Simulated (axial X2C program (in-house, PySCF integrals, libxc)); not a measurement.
**Run report: TaP, relativistic diatomic calculation**

TaP, single determinant with Ω = 1. Computed at this level: PBE0, two-component X2C with atomic mean-field Coulomb and Gaunt terms, Ta dyall-v3z, P dyall-v3z (cores contracted) (axial X2C program (in-house, PySCF integrals, libxc)).

Summary:

| quantity | value |
| --- | --- |
| outcome | converged |
| bond length rₑ | 2.139 Å |
| ωₑ | 524.4 cm⁻¹ |
| energy at the minimum | −15945.51148 hartree |
| depth below the fragments | 4.10 eV |
| hardware | 1 thread of Arm Neoverse N1, 16 GiB of memory available, shared host |
| wall time | 26 s |
| peak memory | 0.46 GiB |

Remarks:

To bear in mind: 5 of the 10 points asked for were kept.

Input file:
```
{"zs": [73, 15], "q": 0, "bas": ["dyall-v3z", "dyall-v3z"], "levels": ["PBE0", "HF", "r2SCAN0", "BLYP"], "cc": false, "r0": 2.28, "npts": 10, "nst": 2, "ntry": 6, "thr": -20.0}
```

The line is the task of a batch: nuclear charges, charge, bases, the levels to run, a first guess of the distance and further settings. This report covers PBE0 with spin-orbit coupling. The log is that of the reference distance 2.148 Å, started from orbitals converged before.

Launched within a batch (the task file carries these settings):
```bash
python <driver script> task.json out
```

The program's output:
```
two-component X2C + atomic mean field  PBE0
basis functions 213  fitting functions 1197  grid points 5078
iter        total energy     max residual
   1     -15945.511464244     4.18e-05
   2     -15945.511464264     6.28e-05
   3     -15945.511464306     5.65e-05
   4     -15945.511464341     2.47e-05
   5     -15945.511464346     1.40e-05
converged
one-electron -22412.01174917  Coulomb 6553.87892946  exact exchange -84.52884398  xc functional -259.21710327  nuclear repulsion 269.76212568  atomic mean-field constant -13.39482307
```

The points of the curve:

```csv
R (Å),E (hartree),"dipole (D; origin at the first atom, positive when the second is positive)",highest filled (eV),lowest empty (eV)
2.019,−15945.502709,−4.37,−5.68,−2.81
2.084,−15945.509784,−4.56,−5.76,−2.84
2.148,−15945.511464,−4.72,−5.83,−2.86
2.223,−15945.508479,−4.85,−5.89,−2.87
2.298,−15945.501954,−4.91,−5.92,−2.87
```

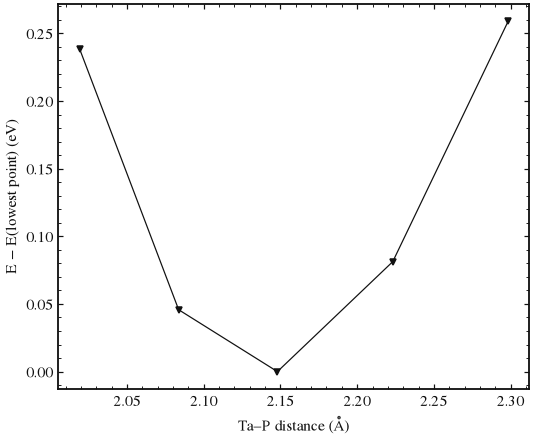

Figure 1. Energy at 5 bond lengths, for one set of occupations held fixed; the line joins the points. A polynomial of degree 3 through 5 points gives rₑ = 2.139 Å, ωₑ = 524.4 cm⁻¹ and Bₑ = 0.1393 cm⁻¹. The minimum lies 4.10 eV below Ta + P, each computed as one determinant at the same level.

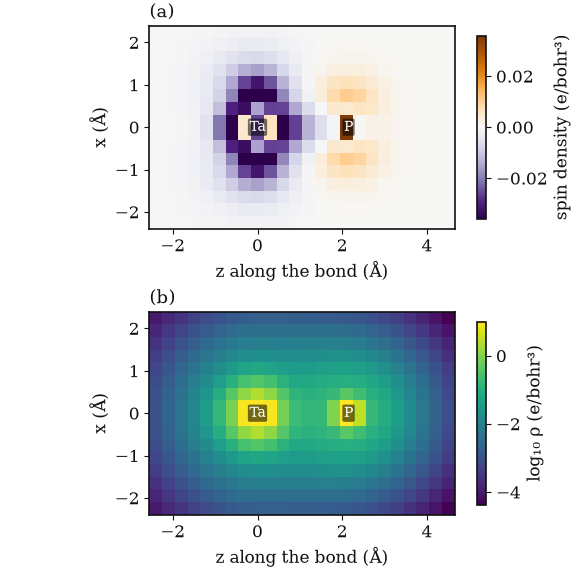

Figure 2. (a) spin density; (b) electron density on a logarithmic scale, in a plane that holds the axis, at 2.15 Å, on points 0.3 Å apart (one half computed, the other mirrored); the structure near the nuclei is finer than these points.

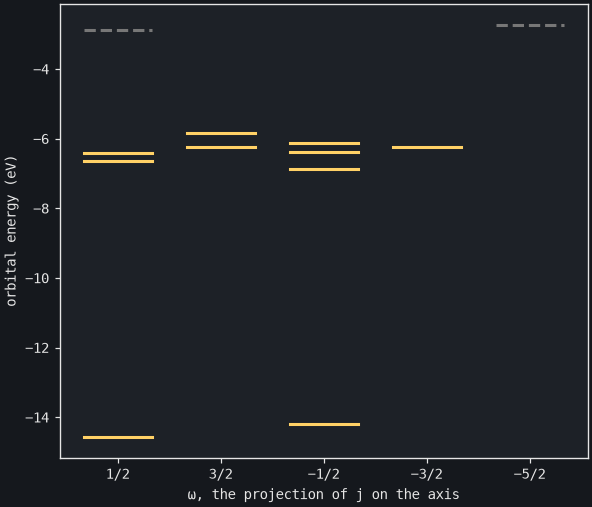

Figure 3. Orbital energies near the frontier at 2.15 Å, filled (solid) and empty (dashed). The highest filled spinor (3/2; 87 % Ta d, 10 % P p) lies at −5.83 eV, the lowest empty one (1/2; 57 % Ta s, 24 % Ta d) at −2.86 eV.
